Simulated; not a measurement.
# Random zinc-blende (Ga, In, Al)As solid solution (64 atoms): geometry optimisation

Wanted: the relaxed structure of random zinc-blende (Ga, In, Al)As solid solution (64 atoms) and its electronic structure.

Program: an electronic-structure code. Level of theory: Kohn-Sham DFT, PBE, PAW (set soft_1), plane waves. Results are calculated unless marked as measured.

### Step 1. The starting structure

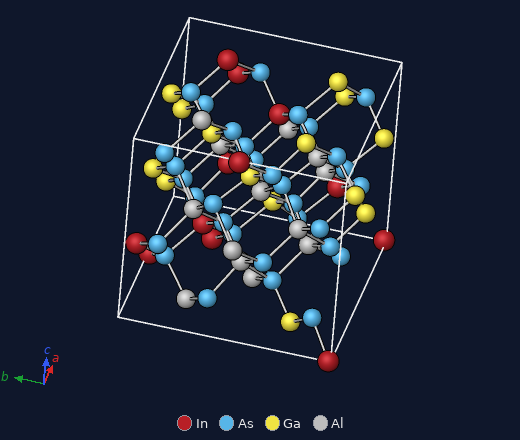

The starting structure, seen from a free direction (indium red, arsenic blue, gallium yellow, aluminium light grey). Bonds to atoms that aren't drawn are left out. Some periodic images of atoms are drawn too.

The cell holds 64 atoms: 10 In, 32 As, 11 Ga and 11 Al. Its edges and angles: a = 11.554 Å, b = 11.554 Å, c = 11.554 Å, α = 90.0°, β = 90.0°, γ = 90.0°. It derives from GaAs and InAs and AlAs. Zinc-blende lattice (a = 5.777 Å, the mean of the end members), 2 x 2 x 2 cells, metal sites filled at random with 11 Ga, 10 In, 11 Al; every coordinate displaced by a Gaussian of 0.07 Å.

What the set-up can't give: The host structure and its lattice constant were typed by rule, without a check against the phase diagram. The Brillouin zone is sampled at Γ only, in a cell whose shortest periodic width is 12 Å.

### Step 2. Single point at the start

The forces at the start show how far the geometry lies from a minimum of this functional.

input.yaml reads:

```yaml
crystal:
  lattice:
    - [11.554, 0.0, 0.0]
    - [0.0, 11.554, 0.0]
    - [0.0, 0.0, 11.554]
  atoms:
    - { symbol: In, position: [0.99668, 0.01003, 0.00503] }
    - { symbol: As, position: [0.13133, 0.13022, 0.12628] }
    - { symbol: In, position: [0.99366, 0.24601, 0.2451] }
    - { symbol: As, position: [0.1306, 0.38014, 0.37351] }
    - { symbol: In, position: [0.24705, 0.99576, 0.24758] }
    - { symbol: As, position: [0.36699, 0.12436, 0.36609] }
    - { symbol: Ga, position: [0.23738, 0.25162, 0.00095] }
    - { symbol: As, position: [0.36393, 0.37774, 0.11576] }
    - { symbol: Ga, position: [0.98679, 0.99536, 0.49784] }
    - { symbol: As, position: [0.12726, 0.13003, 0.62804] }
    - { symbol: Ga, position: [0.99454, 0.2496, 0.75101] }
    - { symbol: As, position: [0.12411, 0.37105, 0.87016] }
    - { symbol: Ga, position: [0.25612, 0.00689, 0.75666] }
    - { symbol: As, position: [0.36487, 0.12958, 0.87116] }
    - { symbol: Al, position: [0.26161, 0.25804, 0.5021] }
    - { symbol: As, position: [0.38345, 0.37537, 0.63698] }
    - { symbol: In, position: [0.00411, 0.50353, 0.98883] }
    - { symbol: As, position: [0.1241, 0.62057, 0.11753] }
    - { symbol: In, position: [0.99557, 0.76105, 0.24674] }
    - { symbol: As, position: [0.11283, 0.86942, 0.36621] }
    - { symbol: Al, position: [0.25517, 0.50878, 0.26268] }
    - { symbol: As, position: [0.37389, 0.6299, 0.371] }
    - { symbol: Al, position: [0.24671, 0.7447, 0.99978] }
    - { symbol: As, position: [0.36484, 0.88475, 0.12772] }
    - { symbol: Al, position: [0.99901, 0.49826, 0.50027] }
    - { symbol: As, position: [0.1308, 0.63361, 0.63794] }
    - { symbol: In, position: [0.99087, 0.75111, 0.75792] }
    - { symbol: As, position: [0.1159, 0.87547, 0.87232] }
    - { symbol: Ga, position: [0.24451, 0.49849, 0.75042] }
    - { symbol: As, position: [0.38323, 0.62553, 0.87637] }
    - { symbol: Al, position: [0.24804, 0.74775, 0.50115] }
    - { symbol: As, position: [0.37091, 0.87346, 0.62635] }
    - { symbol: In, position: [0.51001, 0.98679, 0.01516] }
    - { symbol: As, position: [0.62936, 0.12645, 0.13415] }
    - { symbol: Al, position: [0.49777, 0.25373, 0.2549] }
    - { symbol: As, position: [0.62519, 0.36589, 0.37216] }
    - { symbol: Ga, position: [0.76456, 0.99344, 0.24453] }
    - { symbol: As, position: [0.87031, 0.11419, 0.36759] }
    - { symbol: Ga, position: [0.75959, 0.23719, 0.99429] }
    - { symbol: As, position: [0.87221, 0.39219, 0.11622] }
    - { symbol: Ga, position: [0.49859, 0.00216, 0.4948] }
    - { symbol: As, position: [0.62532, 0.14172, 0.62185] }
    - { symbol: Al, position: [0.51256, 0.25075, 0.73586] }
    - { symbol: As, position: [0.62026, 0.37916, 0.8683] }
    - { symbol: Ga, position: [0.7521, 0.00063, 0.74278] }
    - { symbol: As, position: [0.87146, 0.12504, 0.86057] }
    - { symbol: Al, position: [0.74487, 0.25662, 0.49666] }
    - { symbol: As, position: [0.87516, 0.37773, 0.62919] }
    - { symbol: Al, position: [0.50514, 0.50111, 0.00403] }
    - { symbol: As, position: [0.63161, 0.63591, 0.13041] }
    - { symbol: In, position: [0.50097, 0.7497, 0.24936] }
    - { symbol: As, position: [0.62948, 0.88432, 0.3785] }
    - { symbol: Ga, position: [0.75551, 0.48945, 0.26486] }
    - { symbol: As, position: [0.87716, 0.61663, 0.38194] }
    - { symbol: In, position: [0.74689, 0.75296, 0.99678] }
    - { symbol: As, position: [0.8705, 0.87513, 0.11836] }
    - { symbol: Al, position: [0.49486, 0.49442, 0.4951] }
    - { symbol: As, position: [0.62464, 0.61374, 0.63023] }
    - { symbol: Ga, position: [0.50078, 0.74635, 0.75378] }
    - { symbol: As, position: [0.61555, 0.88259, 0.87185] }
    - { symbol: In, position: [0.74918, 0.49357, 0.75599] }
    - { symbol: As, position: [0.88022, 0.62414, 0.86822] }
    - { symbol: Al, position: [0.75323, 0.75396, 0.5153] }
    - { symbol: As, position: [0.88247, 0.87, 0.62774] }
kpoints:
  mp_grid: { grid: [1, 1, 1] }
hamiltonian:
  xc: pbe
  pseudopotentials: { kind: paw, paw: { folder: soft_1 } }
scf:
  occupations: { method: gaussian, width: 0.025 }
output:
  forces: true
```

On the command line:

```
$ dft run input.yaml --threads 4 --pin off --max-ram 8192MiB --backend cpu --events-out ev --progress --plain --runs-dir out
```

Numbers of over 12 decimals in the logs are rounded to 6 here.

The log of the run:

```text
Engine: dft, x86_64-unknown-linux-gnu
Pseudopotentials: kind: paw
Pseudopotential: In, paw, valence charge 13, recommended cutoff 420 eV (normal), soft_1/In.paw
Pseudopotential: As, paw, valence charge 15, recommended cutoff 420 eV (normal), soft_1/As.paw
Pseudopotential: Ga, paw, valence charge 13, recommended cutoff 420 eV (normal), soft_1/Ga.paw
Pseudopotential: Al, paw, valence charge 3, recommended cutoff 420 eV (normal), soft_1/Al.paw
[... 5 lines on functional and potentials left out ...]
Crystal: 64 atoms, lattice volume = 1542.400 Å³
Basis set: ecut = 420 eV, 30095 PW (Γ), exchange–correlation on 160×160×160 points (8 copies of the dense FFT grid, shifted against one another)
Bands: 457, of which v1, the nominal top of the filled ones, is band 393 counted from 1 (392 counted from 0)
Symmetry: 1 space group operations
Space group: P1 (ITA 1), of the structure as read, at distance tolerance 1.2e-4 Å
k-points: 1
[... 9 lines on functional and potentials left out ...]
Initial density: superposition of atomic densities (chi_scale 0.1, normalization cell, long waves kept (reshape's long-wave potential 0.16 eV rms))
Initial wavefunctions: pseudopotential atomic-orbital guess
Functional: x = pbe(κ = 0.804, μ = 0.219515), c = pbe(β = 0.066725)
SCF iter   1: F=—  HF=-258913.162178 eV  |F-HF|=—  |Δ(HF+E_count)|=         —  Δρ=3.94e-2  dr2=2.00e1  ethr=3.10e-3  ⟨swp⟩=6.0  Hψ=1758  notcnv=0  defer=23
preconditioner: auto → Resta (q_TF=auto, 2.438 Å⁻¹)  ε∞=3.5  [insulator: Δε(μ)=0.504 eV  Ē_g=12.892 eV  σ=0.025 eV  W_gap=1.00  n_scr=388 (ndim 8)  ℏωp=20.4 eV  f_vac=0.000  D(μ)=0.00/eV (n_scr^D=0)  ε∞_Penn≈3.5]
SCF iter   2: F=—  HF=-258910.480526 eV  |F-HF|=—  |Δ(HF+E_count)|=    2.68e0  Δρ=2.22e-2  dr2=6.39e0  ethr=2.55e-3  ⟨swp⟩=2.0  Hψ=534  notcnv=0  defer=56
SCF iter   3: F=—  HF=-258909.509451 eV  |F-HF|=—  |Δ(HF+E_count)|=   9.71e-1  Δρ=3.34e-3  dr2=4.80e-1  ethr=8.13e-4  ⟨swp⟩=2.0  Hψ=797  notcnv=0  defer=56
SCF iter   4: F=—  HF=-258909.454349 eV  |F-HF|=—  |Δ(HF+E_count)|=   5.51e-2  Δρ=1.85e-3  dr2=5.33e-2  ethr=6.10e-5  ⟨swp⟩=3.0  Hψ=795  notcnv=0  defer=56
SCF iter   5: F=—  HF=-258909.498376 eV  |F-HF|=—  |Δ(HF+E_count)|=   4.40e-2  Δρ=6.17e-4  dr2=8.41e-3  ethr=6.78e-6  ⟨swp⟩=2.0  Hψ=797  notcnv=0  defer=54
automatic band count: iteration 5 solves 455 bands in place of 457: the levels show a gap, and the empty bands left out lie too high to hold charge; the band table lists the bands solved (type scf.n_extra_bands for more)
SCF iter   6: F=—  HF=-258909.502702 eV  |F-HF|=—  |Δ(HF+E_count)|=   4.33e-3  Δρ=2.61e-4  dr2=1.16e-3  ethr=1.07e-6  ⟨swp⟩=2.0  Hψ=793  notcnv=0  defer=54
SCF iter   7: F=—  HF=-258909.503810 eV  |F-HF|=—  |Δ(HF+E_count)|=   1.11e-3  Δρ=9.25e-5  dr2=1.32e-4  ethr=1.47e-7  ⟨swp⟩=2.0  Hψ=784  notcnv=0  defer=54
SCF iter   8: F=—  HF=-258909.504158 eV  |F-HF|=—  |Δ(HF+E_count)|=   3.48e-4  Δρ=2.97e-5  dr2=1.63e-5  ethr=1.68e-8  ⟨swp⟩=2.0  Hψ=785  notcnv=0  defer=54
SCF iter   9: F=—  HF=-258909.503989 eV  |F-HF|=—  |Δ(HF+E_count)|=   1.69e-4  Δρ=8.45e-6  dr2=1.37e-6  ethr=2.07e-9  ⟨swp⟩=2.0  Hψ=838  notcnv=0  defer=54
SCF iter  10: F=—  HF=-258909.503991 eV  |F-HF|=—  |Δ(HF+E_count)|=   1.96e-6  Δρ=3.14e-6  dr2=2.13e-7  ethr=1.75e-10  ⟨swp⟩=2.0  Hψ=784  notcnv=0  defer=54
SCF iter  11: F=-258909.503991 eV  HF=-258909.503991 eV  |F-HF|=7.47e-8  |Δ(HF+E_count)|=   3.41e-7  Δρ=1.68e-6  dr2=6.15e-8  ethr=1.27e-11  ⟨swp⟩=4.0  Hψ=1636  notcnv=0
SCF 1 converged in 11 iterations: F = -258909.503991 eV  dr2 = 6.15e-8
  greatest PAW one-centre occupation: 0.999 electrons in one spin orbital (limit 2), on the As atom at site 39 (counted from 0), in its partial waves of l = 2
SCF converged after 11 iterations
Free energy (F): -258909.503991 eV
Harris-Foulkes:  -258909.503991 eV  (|F-HF|=7.47e-8)
Internal energy: -258909.503991 eV  (E = F + TS)
E sigma→0 (E₀):  -258909.503991 eV
Fermi energy:    7.748965 eV
--- Per-component energies (eV) ---
  E_band       = -9682.592844
  E_kinetic    = 6843.784384
  E_local      = -108472.673685  (includes V_loc(G=0)·N_el)
  E_nonlocal   = -10222.848876
  E_hartree    = 58642.781235
  E_xc         = -4803.988671
  E_vxc        = -4205.597431  (∫ρ·V_xc dr)
  E_paw        = -133611.878335  (= ΣΔE_a)
  E_vpaw       = -10910.835385  (= ΣTr[D̂ρ^β])
  E_aug_tail   = -0.001019  (compensation charges beyond the density's cutoff)
  E_ewald      = -67284.679023
  E_smearing   = -0.000000  (= −TS)
  E_closure    = -0.000000  (closes the sum)
  Σ components = -258909.503991   (vs F -258909.503991, Δ=0.00e0)
--- Forces (eV/Å), atoms counted from 1 ---
  atom   1  In     0.41378331    -0.13250175    -0.82330230
  atom   2  As    -0.17997270     0.46419176    -0.60682050
  atom   3  In     0.05754310     1.35259596     0.16354713
  atom   4  As     0.06581287     0.02695596     0.90221782
  atom   5  In    -1.48591842     0.62226745     1.30066594
  atom   6  As     1.45078673     1.26111424     1.71997636
  atom   7  Ga     1.00049330    -0.00212558    -0.81767764
  atom   8  As     0.92778632     0.30911426     1.15422237
  atom   9  Ga     1.39845553     0.65181497     0.07673777
  atom  10  As    -0.24664079    -0.36914238    -0.68392874
  atom  11  Ga     0.75010988     0.14517124    -0.82149015
  atom  12  As     0.31761822    -0.72338871    -0.67438500
  atom  13  Ga    -1.15512315    -0.84970225    -0.75323177
  atom  14  As     1.61170684     0.80601885     0.71675809
[...]
atom  63  Al    -0.91756685    -0.89183393    -0.95969774
  atom  64  As    -1.80518097     1.73156224    -1.12667534
  max |Σ_I F_I| component: 1.07e-5 eV/Å
```

It took 14 s on 4 threads of AMD EPYC 9B14 (Zen 4), shared host; peak memory 2.3 GiB.

Reading the cycles: dr2 is the Hartree energy of the density residual (eV), the measure of convergence; HF is the Harris–Foulkes estimate of the energy, which meets the free energy F at convergence.

Read from the output:

```
free energy            : -258909.5040 eV
free energy per atom   : -4045.4610 eV/atom
SCF cycles             : 11
r.m.s. force component : 1.096 eV/Å
longest force          : 4.396 eV/Å
Fermi energy           : 7.749 eV
```

The r.m.s. force component of 1.1 eV/Å sets the starting point.

Length of the force by element:

```csv
element,coordination,atoms,mean length of the force (eV/Å),spread,least,most
Al,all,11,1.24,0.788,0.146,2.98
As,all,32,1.94,0.982,0.362,4.40
Ga,all,11,1.24,0.398,0.621,1.84
In,all,10,1.71,0.860,0.447,3.56
```

### Step 3. Relaxation

With the cell held, the atoms are moved downhill towards a nearby minimum.

Changes to input.yaml since step 2:

```diff
@@ -16 +16,4 @@
   forces: true
+relax:
+  f_tol: 0.05
+  max_steps: 120
```

The log of the run:

```text
[...]
Crystal: 64 atoms, lattice volume = 1542.400 Å³
Basis set: ecut = 420 eV, 30095 PW (Γ), exchange–correlation on 160×160×160 points (8 copies of the dense FFT grid, shifted against one another)
Bands: 472, of which v1, the nominal top of the filled ones, is band 393 counted from 1 (392 counted from 0)
Symmetry: 1 space group operations
[...]
k-points: 1
[...]
SCF iter   1: F=—  HF=-258913.161546 eV  |F-HF|=—  |Δ(HF+E_count)|=         —  Δρ=3.94e-2  dr2=2.00e1  ethr=3.10e-3  ⟨swp⟩=6.0  Hψ=1839  notcnv=0  defer=14
[...]
SCF iter   9: F=-258909.503990 eV  HF=-258909.503989 eV  |F-HF|=1.18e-6  |Δ(HF+E_count)|=   2.72e-5  Δρ=8.86e-6  dr2=1.51e-6  ethr=2.30e-9  ⟨swp⟩=4.0  Hψ=1389  notcnv=0
SCF 1 converged in 9 iterations: F = -258909.503990 eV  dr2 = 1.51e-6
[...]
relax step   1: F+E_penalty+E_count = -258909.50398999 eV  Δ(F+E_penalty+E_count) = +0.000e0 eV  max|allowed force component| = 3.667e0 eV/Å  Δτ_max = 0.0000 Å  (9 SCF iters, dr2 threshold 6.25e-5 eV, accepted)
[...]
relax step   2: F+E_penalty+E_count = -258916.87977654 eV  Δ(F+E_penalty+E_count) = -7.376e0 eV  max|allowed force component| = 9.964e-1 eV/Å  Δτ_max = 0.1938 Å  (6 SCF iters, dr2 threshold 1.00e-4 eV, accepted)
[...]
relax step   3: F+E_penalty+E_count = -258918.04359345 eV  Δ(F+E_penalty+E_count) = -1.164e0 eV  max|allowed force component| = 8.521e-2 eV/Å  Δτ_max = 0.1600 Å  (6 SCF iters, dr2 threshold 6.21e-5 eV, accepted)
[...]
relax step   4: F+E_penalty+E_count = -258918.06290396 eV  Δ(F+E_penalty+E_count) = -1.931e-2 eV  max|allowed force component| = 2.070e-2 eV/Å  Δτ_max = 0.0251 Å  (8 SCF iters, accepted)
SCF converged after 8 iterations
Free energy (F): -258918.062904 eV
[...]
Internal energy: -258918.062904 eV  (E = F + TS)
E sigma→0 (E₀):  -258918.062904 eV
Fermi energy:    7.702608 eV
[...]
--- Forces (eV/Å), atoms counted from 1 ---
  atom   1  In    -0.00324191    -0.00825776    -0.00932556
  atom   2  As    -0.00902644    -0.00302939    -0.01092549
  atom   3  In     0.00952547     0.00747934     0.00973092
  atom   4  As     0.00156242    -0.00246771    -0.01183427
  atom   5  In     0.00447205     0.01173220     0.00089057
  atom   6  As     0.00580908    -0.00491248    -0.00159801
  atom   7  Ga     0.00680485    -0.00119015     0.00927937
  atom   8  As    -0.00489181     0.00213483     0.00137111
  atom   9  Ga    -0.00225527     0.00640651    -0.00203973
  atom  10  As    -0.00818282     0.00492497     0.00045437
  atom  11  Ga     0.00701651    -0.00191798     0.00323283
  atom  12  As     0.00044277     0.00812051     0.00656393
  atom  13  Ga     0.00325649     0.00179704    -0.01220825
  atom  14  As    -0.00032105    -0.00100932    -0.00196037
[...]
atom  63  Al     0.00643891    -0.00159350    -0.00668034
  atom  64  As    -0.00663860     0.00075980     0.00087264
  max |Σ_I F_I| component: 6.87e-6 eV/Å
--- Relaxed structure (4 steps of the walk, 4 accepted, 0 SCFs on fresh bases) ---
  F+E_penalty+E_count = -258918.06290396 eV   max|allowed force component| = 2.070e-2 eV/Å
  atoms:
    - { symbol: In, position: [0.999538, 0.00518888, -0.00459456] }
    - { symbol: As, position: [0.132840, 0.136369, 0.118422] }
    - { symbol: In, position: [0.998189, 0.253286, 0.254313] }
    - { symbol: As, position: [0.133307, 0.381436, 0.382032] }
[...]
- { symbol: As, position: [0.867454, 0.881986, 0.618614] }
```

It took 39 s on 4 threads; peak memory 2.3 GiB.

The steps of the relaxation:

```csv
step,energy less that of the first step (eV),largest force component (eV/Å)
1,0.0000,3.6672
2,-7.3758,0.9964
3,-8.5396,0.0852
4,-8.5589,0.0207
```

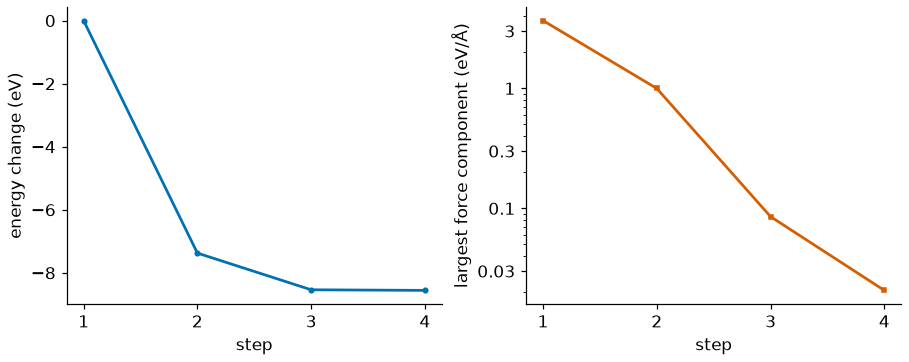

Energy and largest force along the relaxation.

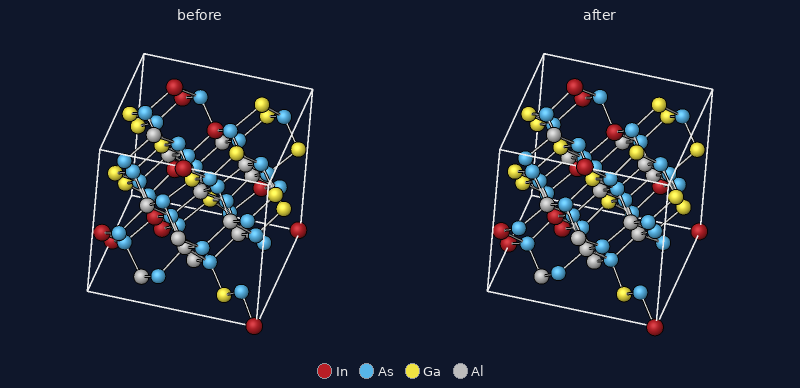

Before and after, at one scale. Bonds to atoms that aren't drawn are left out.

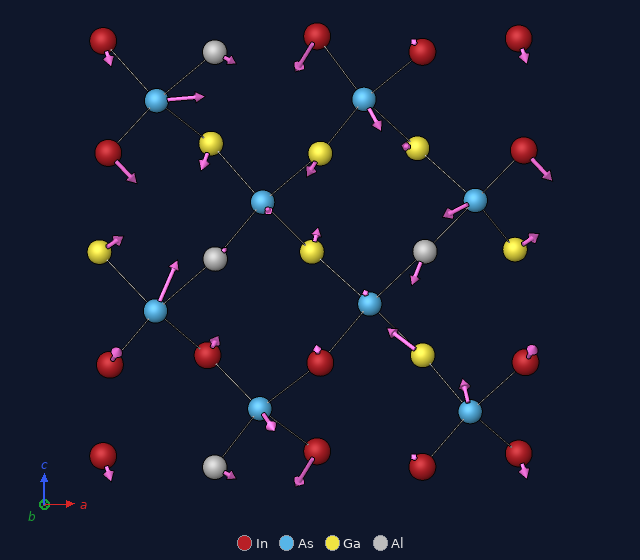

Displacements in the relaxation, exaggerated; the longest in the cell stands for 0.33 Å. Drawn is a slice 5 Å thick, seen along the normal of the ac plane. Bonds to atoms that aren't drawn are left out.

The atoms that moved most (Å):

```csv
atom,dx,dy,dz,length
As20,0.135,0.068,0.295,0.332
In33,-0.111,0.211,-0.224,0.327
As50,-0.111,-0.301,-0.048,0.325
As26,0.015,-0.193,-0.223,0.296
As6,0.180,0.122,0.197,0.294
As58,-0.097,0.204,-0.171,0.284
As28,0.279,0.004,0.022,0.280
Ga37,-0.196,0.134,0.146,0.278
```

The relaxation changed the energy by -134 meV/atom, and atoms moved by 0.18 Å r.m.s., 0.33 Å at most.

(Part 1 of 2 ends here.)

[Logs are printed without paths, hosts, clocks, repeated set-up lines and the standing remarks that a program may print on its own settings, such as how far it seeks lower states.]

[Hosts, paths, dates, database ids (printed as entryN), source tags and the programs' standing remarks are cut or masked in the printed files.]
